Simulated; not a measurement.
**Run report: BNH5O2F, molecular dynamics (part 1 of 4)**

- system: BNH5O2F
- method: RKS B3LYP-D4/def2-SVP

It belongs to a series of runs on one base structure; here: dynamics from the highest image of the converged band. Figures and captions count atoms from 1; the log counts them from 0 in places.

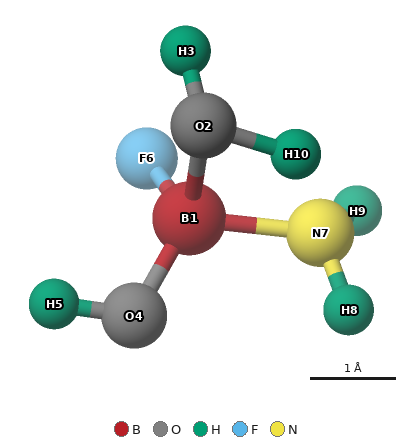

Figure 1. The structure as given in the input (ball-and-stick view, seen at a tilt; atoms are numbered from 1 in the order of the input).

## Input
```yaml
crystal:
  periodic: [false, false, false]
  atoms:
    - { symbol: B, position_ang: [0.165449, 0.369201, 0.129123] }
    - { symbol: O, position_ang: [-0.20026, -0.262773, 1.604402] }
    - { symbol: H, position_ang: [-1.090746, -0.64369, 1.586535] }
    - { symbol: O, position_ang: [1.451266, 0.052524, -0.285536] }
    - { symbol: H, position_ang: [1.517307, -0.859683, -0.590181] }
    - { symbol: F, position_ang: [-0.902434, 0.040336, -0.68538] }
    - { symbol: "N", position_ang: [0.060432, 1.810074, 0.727971] }
    - { symbol: H, position_ang: [0.94151, 2.320656, 0.763391] }
    - { symbol: H, position_ang: [-0.665598, 2.396307, 0.319742] }
    - { symbol: H, position_ang: [-0.238324, 0.928549, 1.697031] }
basis:
  gaussian: { orbitals: def2-SVP }
hamiltonian:
  xc: b3lyp
  dispersion: d4
md:
  timestep: 0.5
  n_steps: 200
  ensemble: nve
  temperature: 100.0
  initial_velocities: maxwell_boltzmann
  seed: 8475
```

Run on 2 threads of Arm Neoverse V1, 24 GiB of memory available, shared host.

Run as:
```bash
dft run input.yaml --threads 2 --pin off --max-ram 3072MiB --backend cpu --events-out ev --progress --plain --runs-dir out
```

## What the program printed
```
Engine: dft, aarch64-unknown-linux-gnu
Functional definition: B3LYP
  parameter a0 = 0.2
  parameter ax = 0.72
  parameter ac = 0.81
  exchange = (1 - a0 - ax)*slater_x + ax*b88_x + a0*exact_x
  correlation = (1 - ac)*vwn_rpa_c + ac*lyp_c
1024 factors; integrals over basis functions are off by at most 3.3e-4 eV
mean field evaluation 1: about -9045.2996 eV, gradient 7.7e1 eV
mean field evaluation 2: about -9035.8849 eV, gradient 1.0e2 eV
mean field evaluation 4: about -9055.6683 eV, gradient 4.0e0 eV
mean field evaluation 8: about -9055.7378 eV, gradient 2.3e-1 eV
mean field -9055.73791915 eV, -332.7922303290 hartree, gradient 4.9e-5 eV, S^2 0.000000; 0 other end points of the search recorded, 0 dependent functions left out
the calculation of the forces begins
reference -9055.73812817 eV, -332.7922380105 hartree; 21, 21 occupied and 74, 74 virtual orbitals, 1024 factors
md step     0: t =     0.00 fs  T =   100.0 K  F+E_penalty+E_count = -9055.97669619 eV  E_kin = 0.103408 eV  conserved = -9055.87328819 eV  (25 SCF iters)
these checks for a lower state are left out or cut short: starts, cluster_reference, orbital_swaps, neighbouring_geometries, increment
1024 factors; integrals over basis functions are off by at most 3.3e-4 eV
mean field evaluation 16: about -9055.6885 eV, gradient 8.0e-1 eV
mean field -9055.73506600 eV, -332.7921254779 hartree, gradient 6.9e-6 eV, S^2 0.000000; 0 other end points of the search recorded, 0 dependent functions left out
the calculation of the forces begins
reference -9055.73527501 eV, -332.7921331588 hartree; 21, 21 occupied and 74, 74 virtual orbitals, 1024 factors
md step     1: t =     0.50 fs  T =    97.3 K  F+E_penalty+E_count = -9055.97382636 eV  E_kin = 0.100624 eV  conserved = -9055.87320236 eV  (31 SCF iters)
[... from here on the SCF iterations and repeated set-up lines of each step are left out, up to the last step ...]
md step     2: t =     1.00 fs  T =    90.5 K  F+E_penalty+E_count = -9055.96653153 eV  E_kin = 0.093542 eV  conserved = -9055.87298996 eV  (31 SCF iters)
md step     3: t =     1.50 fs  T =    82.5 K  F+E_penalty+E_count = -9055.95810016 eV  E_kin = 0.085348 eV  conserved = -9055.87275210 eV  (31 SCF iters)
md step     4: t =     2.00 fs  T =    77.0 K  F+E_penalty+E_count = -9055.95221861 eV  E_kin = 0.079616 eV  conserved = -9055.87260213 eV  (31 SCF iters)
md step     5: t =     2.50 fs  T =    76.0 K  F+E_penalty+E_count = -9055.95122130 eV  E_kin = 0.078615 eV  conserved = -9055.87260593 eV  (31 SCF iters)
md step     6: t =     3.00 fs  T =    79.6 K  F+E_penalty+E_count = -9055.95507330 eV  E_kin = 0.082326 eV  conserved = -9055.87274730 eV  (31 SCF iters)
md step     7: t =     3.50 fs  T =    85.7 K  F+E_penalty+E_count = -9055.96160157 eV  E_kin = 0.088656 eV  conserved = -9055.87294533 eV  (30 SCF iters)
md step     8: t =     4.00 fs  T =    91.5 K  F+E_penalty+E_count = -9055.96773075 eV  E_kin = 0.094626 eV  conserved = -9055.87310456 eV  (31 SCF iters)
md step     9: t =     4.50 fs  T =    94.6 K  F+E_penalty+E_count = -9055.97097352 eV  E_kin = 0.097815 eV  conserved = -9055.87315887 eV  (31 SCF iters)
md step    10: t =     5.00 fs  T =    94.2 K  F+E_penalty+E_count = -9055.97049015 eV  E_kin = 0.097401 eV  conserved = -9055.87308878 eV  (31 SCF iters)
md step    11: t =     5.50 fs  T =    91.4 K  F+E_penalty+E_count = -9055.96740996 eV  E_kin = 0.094489 eV  conserved = -9055.87292145 eV  (31 SCF iters)
md step    12: t =     6.00 fs  T =    88.6 K  F+E_penalty+E_count = -9055.96439389 eV  E_kin = 0.091670 eV  conserved = -9055.87272426 eV  (31 SCF iters)
md step    13: t =     6.50 fs  T =    88.9 K  F+E_penalty+E_count = -9055.96455669 eV  E_kin = 0.091969 eV  conserved = -9055.87258719 eV  (31 SCF iters)
md step    14: t =     7.00 fs  T =    94.3 K  F+E_penalty+E_count = -9055.97005459 eV  E_kin = 0.097467 eV  conserved = -9055.87258747 eV  (31 SCF iters)
md step    15: t =     7.50 fs  T =   104.6 K  F+E_penalty+E_count = -9055.98091792 eV  E_kin = 0.108176 eV  conserved = -9055.87274174 eV  (31 SCF iters)
md step    16: t =     8.00 fs  T =   117.8 K  F+E_penalty+E_count = -9055.99482083 eV  E_kin = 0.121835 eV  conserved = -9055.87298608 eV  (27 SCF iters)
md step    17: t =     8.50 fs  T =   130.4 K  F+E_penalty+E_count = -9056.00808208 eV  E_kin = 0.134879 eV  conserved = -9055.87320277 eV  (31 SCF iters)
md step    18: t =     9.00 fs  T =   139.4 K  F+E_penalty+E_count = -9056.01746531 eV  E_kin = 0.144180 eV  conserved = -9055.87328545 eV  (31 SCF iters)
md step    19: t =     9.50 fs  T =   143.7 K  F+E_penalty+E_count = -9056.02179497 eV  E_kin = 0.148595 eV  conserved = -9055.87319971 eV  (31 SCF iters, 3 dispersion substeps)
md step    20: t =    10.00 fs  T =   144.5 K  F+E_penalty+E_count = -9056.02247192 eV  E_kin = 0.149470 eV  conserved = -9055.87300180 eV  (31 SCF iters, 3 dispersion substeps)
md step    21: t =    10.50 fs  T =   144.9 K  F+E_penalty+E_count = -9056.02261347 eV  E_kin = 0.149811 eV  conserved = -9055.87280232 eV  (31 SCF iters, 3 dispersion substeps)
md step    22: t =    11.00 fs  T =   147.6 K  F+E_penalty+E_count = -9056.02536027 eV  E_kin = 0.152661 eV  conserved = -9055.87269955 eV  (31 SCF iters, 3 dispersion substeps)
md step    23: t =    11.50 fs  T =   154.4 K  F+E_penalty+E_count = -9056.03236164 eV  E_kin = 0.159635 eV  conserved = -9055.87272691 eV  (31 SCF iters, 3 dispersion substeps)
md step    24: t =    12.00 fs  T =   164.8 K  F+E_penalty+E_count = -9056.04323500 eV  E_kin = 0.170385 eV  conserved = -9055.87284995 eV  (31 SCF iters, 3 dispersion substeps)
md step    25: t =    12.50 fs  T =   177.0 K  F+E_penalty+E_count = -9056.05606916 eV  E_kin = 0.183066 eV  conserved = -9055.87300336 eV  (31 SCF iters, 3 dispersion substeps)
md step    26: t =    13.00 fs  T =   188.9 K  F+E_penalty+E_count = -9056.06843714 eV  E_kin = 0.195308 eV  conserved = -9055.87312886 eV  (31 SCF iters, 3 dispersion substeps)
md step    27: t =    13.50 fs  T =   198.4 K  F+E_penalty+E_count = -9056.07833530 eV  E_kin = 0.205144 eV  conserved = -9055.87319105 eV  (31 SCF iters, 3 dispersion substeps)
md step    28: t =    14.00 fs  T =   204.6 K  F+E_penalty+E_count = -9056.08478510 eV  E_kin = 0.211612 eV  conserved = -9055.87317342 eV  (31 SCF iters, 3 dispersion substeps)
md step    29: t =    14.50 fs  T =   207.9 K  F+E_penalty+E_count = -9056.08810248 eV  E_kin = 0.215024 eV  conserved = -9055.87307814 eV  (31 SCF iters, 3 dispersion substeps)
md step    30: t =    15.00 fs  T =   209.8 K  F+E_penalty+E_count = -9056.08983702 eV  E_kin = 0.216904 eV  conserved = -9055.87293300 eV  (31 SCF iters, 3 dispersion substeps)
md step    31: t =    15.50 fs  T =   212.3 K  F+E_penalty+E_count = -9056.09229603 eV  E_kin = 0.219501 eV  conserved = -9055.87279483 eV  (31 SCF iters, 3 dispersion substeps)
md step    32: t =    16.00 fs  T =   217.5 K  F+E_penalty+E_count = -9056.09764070 eV  E_kin = 0.224909 eV  conserved = -9055.87273132 eV  (31 SCF iters, 3 dispersion substeps)
md step    33: t =    16.50 fs  T =   226.4 K  F+E_penalty+E_count = -9056.10685595 eV  E_kin = 0.234075 eV  conserved = -9055.87278055 eV  (31 SCF iters, 3 dispersion substeps)
md step    34: t =    17.00 fs  T =   238.2 K  F+E_penalty+E_count = -9056.11919778 eV  E_kin = 0.246281 eV  conserved = -9055.87291701 eV  (27 SCF iters, 3 dispersion substeps)
md step    35: t =    17.50 fs  T =   251.0 K  F+E_penalty+E_count = -9056.13259800 eV  E_kin = 0.259537 eV  conserved = -9055.87306093 eV  (31 SCF iters, 3 dispersion substeps)
md step    36: t =    18.00 fs  T =   262.8 K  F+E_penalty+E_count = -9056.14486504 eV  E_kin = 0.271732 eV  conserved = -9055.87313332 eV  (31 SCF iters, 3 dispersion substeps)
md step    37: t =    18.50 fs  T =   272.5 K  F+E_penalty+E_count = -9056.15486343 eV  E_kin = 0.281750 eV  conserved = -9055.87311341 eV  (31 SCF iters, 3 dispersion substeps)
md step    38: t =    19.00 fs  T =   280.2 K  F+E_penalty+E_count = -9056.16284028 eV  E_kin = 0.289795 eV  conserved = -9055.87304489 eV  (31 SCF iters, 3 dispersion substeps)
md step    39: t =    19.50 fs  T =   287.0 K  F+E_penalty+E_count = -9056.16979969 eV  E_kin = 0.296811 eV  conserved = -9055.87298834 eV  (31 SCF iters, 3 dispersion substeps)
md step    40: t =    20.00 fs  T =   293.6 K  F+E_penalty+E_count = -9056.17661537 eV  E_kin = 0.303649 eV  conserved = -9055.87296684 eV  (31 SCF iters, 3 dispersion substeps)
md step    41: t =    20.50 fs  T =   300.5 K  F+E_penalty+E_count = -9056.18366192 eV  E_kin = 0.310702 eV  conserved = -9055.87296020 eV  (31 SCF iters, 3 dispersion substeps)
md step    42: t =    21.00 fs  T =   307.6 K  F+E_penalty+E_count = -9056.19107219 eV  E_kin = 0.318129 eV  conserved = -9055.87294323 eV  (31 SCF iters, 3 dispersion substeps)
md step    43: t =    21.50 fs  T =   315.4 K  F+E_penalty+E_count = -9056.19908379 eV  E_kin = 0.326163 eV  conserved = -9055.87292116 eV  (31 SCF iters, 3 dispersion substeps)
md step    44: t =    22.00 fs  T =   324.0 K  F+E_penalty+E_count = -9056.20797631 eV  E_kin = 0.335054 eV  conserved = -9055.87292256 eV  (31 SCF iters, 3 dispersion substeps)
md step    45: t =    22.50 fs  T =   333.4 K  F+E_penalty+E_count = -9056.21767819 eV  E_kin = 0.344713 eV  conserved = -9055.87296533 eV  (31 SCF iters, 3 dispersion substeps)
md step    46: t =    23.00 fs  T =   342.8 K  F+E_penalty+E_count = -9056.22752369 eV  E_kin = 0.354490 eV  conserved = -9055.87303337 eV  (31 SCF iters, 3 dispersion substeps)
md step    47: t =    23.50 fs  T =   351.4 K  F+E_penalty+E_count = -9056.23649996 eV  E_kin = 0.363415 eV  conserved = -9055.87308461 eV  (31 SCF iters, 3 dispersion substeps)
md step    48: t =    24.00 fs  T =   358.6 K  F+E_penalty+E_count = -9056.24386727 eV  E_kin = 0.370785 eV  conserved = -9055.87308202 eV  (31 SCF iters, 3 dispersion substeps)
md step    49: t =    24.50 fs  T =   364.3 K  F+E_penalty+E_count = -9056.24970395 eV  E_kin = 0.376683 eV  conserved = -9055.87302051 eV  (31 SCF iters, 3 dispersion substeps)
md step    50: t =    25.00 fs  T =   369.5 K  F+E_penalty+E_count = -9056.25497346 eV  E_kin = 0.382041 eV  conserved = -9055.87293200 eV  (31 SCF iters, 3 dispersion substeps)
md step    51: t =    25.50 fs  T =   375.4 K  F+E_penalty+E_count = -9056.26104885 eV  E_kin = 0.388187 eV  conserved = -9055.87286211 eV  (31 SCF iters, 3 dispersion substeps)
md step    52: t =    26.00 fs  T =   383.1 K  F+E_penalty+E_count = -9056.26902885 eV  E_kin = 0.396190 eV  conserved = -9055.87283883 eV  (27 SCF iters, 3 dispersion substeps)
md step    53: t =    26.50 fs  T =   393.0 K  F+E_penalty+E_count = -9056.27930177 eV  E_kin = 0.406441 eV  conserved = -9055.87286075 eV  (31 SCF iters, 3 dispersion substeps)
md step    54: t =    27.00 fs  T =   404.8 K  F+E_penalty+E_count = -9056.29153272 eV  E_kin = 0.418619 eV  conserved = -9055.87291422 eV  (31 SCF iters, 3 dispersion substeps)
md step    55: t =    27.50 fs  T =   417.6 K  F+E_penalty+E_count = -9056.30484802 eV  E_kin = 0.431855 eV  conserved = -9055.87299269 eV  (31 SCF iters, 3 dispersion substeps)
md step    56: t =    28.00 fs  T =   430.2 K  F+E_penalty+E_count = -9056.31796196 eV  E_kin = 0.444874 eV  conserved = -9055.87308817 eV  (31 SCF iters, 3 dispersion substeps)
md step    57: t =    28.50 fs  T =   441.2 K  F+E_penalty+E_count = -9056.32935628 eV  E_kin = 0.456187 eV  conserved = -9055.87316902 eV  (30 SCF iters, 3 dispersion substeps)
md step    58: t =    29.00 fs  T =   449.3 K  F+E_penalty+E_count = -9056.33779454 eV  E_kin = 0.464610 eV  conserved = -9055.87318483 eV  (30 SCF iters, 3 dispersion substeps)
md step    59: t =    29.50 fs  T =   454.5 K  F+E_penalty+E_count = -9056.34307350 eV  E_kin = 0.469967 eV  conserved = -9055.87310684 eV  (30 SCF iters, 3 dispersion substeps)
md step    60: t =    30.00 fs  T =   457.9 K  F+E_penalty+E_count = -9056.34642359 eV  E_kin = 0.473460 eV  conserved = -9055.87296364 eV  (30 SCF iters, 3 dispersion substeps)
md step    61: t =    30.50 fs  T =   461.5 K  F+E_penalty+E_count = -9056.35004894 eV  E_kin = 0.477216 eV  conserved = -9055.87283314 eV  (30 SCF iters, 3 dispersion substeps)
md step    62: t =    31.00 fs  T =   467.2 K  F+E_penalty+E_count = -9056.35594695 eV  E_kin = 0.483155 eV  conserved = -9055.87279153 eV  (31 SCF iters, 3 dispersion substeps)
md step    63: t =    31.50 fs  T =   475.7 K  F+E_penalty+E_count = -9056.36475402 eV  E_kin = 0.491890 eV  conserved = -9055.87286381 eV  (31 SCF iters, 3 dispersion substeps)
md step    64: t =    32.00 fs  T =   485.8 K  F+E_penalty+E_count = -9056.37535854 eV  E_kin = 0.502347 eV  conserved = -9055.87301152 eV  (31 SCF iters, 3 dispersion substeps)
md step    65: t =    32.50 fs  T =   495.4 K  F+E_penalty+E_count = -9056.38547855 eV  E_kin = 0.512319 eV  conserved = -9055.87315979 eV  (31 SCF iters, 3 dispersion substeps)
md step    66: t =    33.00 fs  T =   502.5 K  F+E_penalty+E_count = -9056.39281545 eV  E_kin = 0.519579 eV  conserved = -9055.87323658 eV  (31 SCF iters, 3 dispersion substeps)
md step    67: t =    33.50 fs  T =   505.7 K  F+E_penalty+E_count = -9056.39617345 eV  E_kin = 0.522969 eV  conserved = -9055.87320472 eV  (31 SCF iters, 3 dispersion substeps)
md step    68: t =    34.00 fs  T =   505.7 K  F+E_penalty+E_count = -9056.39604838 eV  E_kin = 0.522974 eV  conserved = -9055.87307463 eV  (31 SCF iters, 3 dispersion substeps)
md step    69: t =    34.50 fs  T =   504.4 K  F+E_penalty+E_count = -9056.39446682 eV  E_kin = 0.521567 eV  conserved = -9055.87289990 eV  (31 SCF iters, 3 dispersion substeps)
md step    70: t =    35.00 fs  T =   504.2 K  F+E_penalty+E_count = -9056.39415065 eV  E_kin = 0.521396 eV  conserved = -9055.87275476 eV  (27 SCF iters, 3 dispersion substeps)
md step    71: t =    35.50 fs  T =   507.4 K  F+E_penalty+E_count = -9056.39735687 eV  E_kin = 0.524654 eV  conserved = -9055.87270314 eV  (31 SCF iters, 3 dispersion substeps)
md step    72: t =    36.00 fs  T =   514.6 K  F+E_penalty+E_count = -9056.40487760 eV  E_kin = 0.532106 eV  conserved = -9055.87277155 eV  (31 SCF iters, 3 dispersion substeps)
md step    73: t =    36.50 fs  T =   524.8 K  F+E_penalty+E_count = -9056.41562817 eV  E_kin = 0.542693 eV  conserved = -9055.87293526 eV  (30 SCF iters, 3 dispersion substeps)
md step    74: t =    37.00 fs  T =   535.7 K  F+E_penalty+E_count = -9056.42704754 eV  E_kin = 0.553927 eV  conserved = -9055.87312069 eV  (30 SCF iters, 3 dispersion substeps)
md step    75: t =    37.50 fs  T =   544.5 K  F+E_penalty+E_count = -9056.43624293 eV  E_kin = 0.563007 eV  conserved = -9055.87323603 eV  (30 SCF iters, 3 dispersion substeps)
md step    76: t =    38.00 fs  T =   549.5 K  F+E_penalty+E_count = -9056.44141085 eV  E_kin = 0.568192 eV  conserved = -9055.87321840 eV  (30 SCF iters, 3 dispersion substeps)
md step    77: t =    38.50 fs  T =   550.9 K  F+E_penalty+E_count = -9056.44279722 eV  E_kin = 0.569723 eV  conserved = -9055.87307415 eV  (30 SCF iters, 3 dispersion substeps)
md step    78: t =    39.00 fs  T =   550.9 K  F+E_penalty+E_count = -9056.44259509 eV  E_kin = 0.569715 eV  conserved = -9055.87288048 eV  (30 SCF iters, 3 dispersion substeps)
md step    79: t =    39.50 fs  T =   552.2 K  F+E_penalty+E_count = -9056.44377371 eV  E_kin = 0.571033 eV  conserved = -9055.87274049 eV  (30 SCF iters, 3 dispersion substeps)
md step    80: t =    40.00 fs  T =   556.8 K  F+E_penalty+E_count = -9056.44850033 eV  E_kin = 0.575775 eV  conserved = -9055.87272513 eV  (30 SCF iters, 3 dispersion substeps)
md step    81: t =    40.50 fs  T =   564.9 K  F+E_penalty+E_count = -9056.45704097 eV  E_kin = 0.584202 eV  conserved = -9055.87283858 eV  (30 SCF iters, 3 dispersion substeps)
md step    82: t =    41.00 fs  T =   575.1 K  F+E_penalty+E_count = -9056.46767604 eV  E_kin = 0.594651 eV  conserved = -9055.87302506 eV  (31 SCF iters, 3 dispersion substeps)
md step    83: t =    41.50 fs  T =   584.4 K  F+E_penalty+E_count = -9056.47754655 eV  E_kin = 0.604344 eV  conserved = -9055.87320269 eV  (31 SCF iters, 3 dispersion substeps)
md step    84: t =    42.00 fs  T =   590.5 K  F+E_penalty+E_count = -9056.48393190 eV  E_kin = 0.610635 eV  conserved = -9055.87329692 eV  (31 SCF iters, 3 dispersion substeps)
md step    85: t =    42.50 fs  T =   592.0 K  F+E_penalty+E_count = -9056.48542590 eV  E_kin = 0.612162 eV  conserved = -9055.87326401 eV  (31 SCF iters, 3 dispersion substeps)
md step    86: t =    43.00 fs  T =   589.4 K  F+E_penalty+E_count = -9056.48261639 eV  E_kin = 0.609509 eV  conserved = -9055.87310766 eV  (31 SCF iters, 3 dispersion substeps)
md step    87: t =    43.50 fs  T =   585.2 K  F+E_penalty+E_count = -9056.47799845 eV  E_kin = 0.605111 eV  conserved = -9055.87288764 eV  (31 SCF iters, 3 dispersion substeps)
md step    88: t =    44.00 fs  T =   582.5 K  F+E_penalty+E_count = -9056.47501415 eV  E_kin = 0.602309 eV  conserved = -9055.87270530 eV  (26 SCF iters, 3 dispersion substeps)
md step    89: t =    44.50 fs  T =   583.9 K  F+E_penalty+E_count = -9056.47647202 eV  E_kin = 0.603814 eV  conserved = -9055.87265828 eV  (31 SCF iters, 3 dispersion substeps)
md step    90: t =    45.00 fs  T =   590.2 K  F+E_penalty+E_count = -9056.48305765 eV  E_kin = 0.610276 eV  conserved = -9055.87278182 eV  (30 SCF iters, 3 dispersion substeps)
md step    91: t =    45.50 fs  T =   599.4 K  F+E_penalty+E_count = -9056.49282401 eV  E_kin = 0.619808 eV  conserved = -9055.87301621 eV  (30 SCF iters, 3 dispersion substeps)
md step    92: t =    46.00 fs  T =   608.2 K  F+E_penalty+E_count = -9056.50212504 eV  E_kin = 0.628891 eV  conserved = -9055.87323430 eV  (30 SCF iters, 3 dispersion substeps)
md step    93: t =    46.50 fs  T =   613.3 K  F+E_penalty+E_count = -9056.50756814 eV  E_kin = 0.634253 eV  conserved = -9055.87331561 eV  (30 SCF iters, 3 dispersion substeps)
md step    94: t =    47.00 fs  T =   613.7 K  F+E_penalty+E_count = -9056.50785978 eV  E_kin = 0.634641 eV  conserved = -9055.87321876 eV  (30 SCF iters, 3 dispersion substeps)
md step    95: t =    47.50 fs  T =   610.6 K  F+E_penalty+E_count = -9056.50445016 eV  E_kin = 0.631447 eV  conserved = -9055.87300325 eV  (30 SCF iters, 3 dispersion substeps)
md step    96: t =    48.00 fs  T =   607.2 K  F+E_penalty+E_count = -9056.50064173 eV  E_kin = 0.627853 eV  conserved = -9055.87278894 eV  (30 SCF iters, 3 dispersion substeps)
md step    97: t =    48.50 fs  T =   606.4 K  F+E_penalty+E_count = -9056.49976145 eV  E_kin = 0.627077 eV  conserved = -9055.87268416 eV  (30 SCF iters, 3 dispersion substeps)
md step    98: t =    49.00 fs  T =   610.0 K  F+E_penalty+E_count = -9056.50348260 eV  E_kin = 0.630752 eV  conserved = -9055.87273062 eV  (31 SCF iters, 3 dispersion substeps)
md step    99: t =    49.50 fs  T =   617.2 K  F+E_penalty+E_count = -9056.51114295 eV  E_kin = 0.638246 eV  conserved = -9055.87289661 eV  (31 SCF iters, 3 dispersion substeps)
md step   100: t =    50.00 fs  T =   625.8 K  F+E_penalty+E_count = -9056.52020248 eV  E_kin = 0.647096 eV  conserved = -9055.87310675 eV  (31 SCF iters, 3 dispersion substeps)
md step   101: t =    50.50 fs  T =   632.6 K  F+E_penalty+E_count = -9056.52740807 eV  E_kin = 0.654130 eV  conserved = -9055.87327856 eV  (31 SCF iters, 3 dispersion substeps)
md step   102: t =    51.00 fs  T =   635.1 K  F+E_penalty+E_count = -9056.53010846 eV  E_kin = 0.656764 eV  conserved = -9055.87334474 eV  (31 SCF iters, 3 dispersion substeps)
```

Cost: the B3LYP-D4/def2-SVP dynamics run behind this (10 atoms in its input) took 6.8 min of wall time on 2 threads of Arm Neoverse V1. The machine was shared, so the time is rough. The program was a development build.
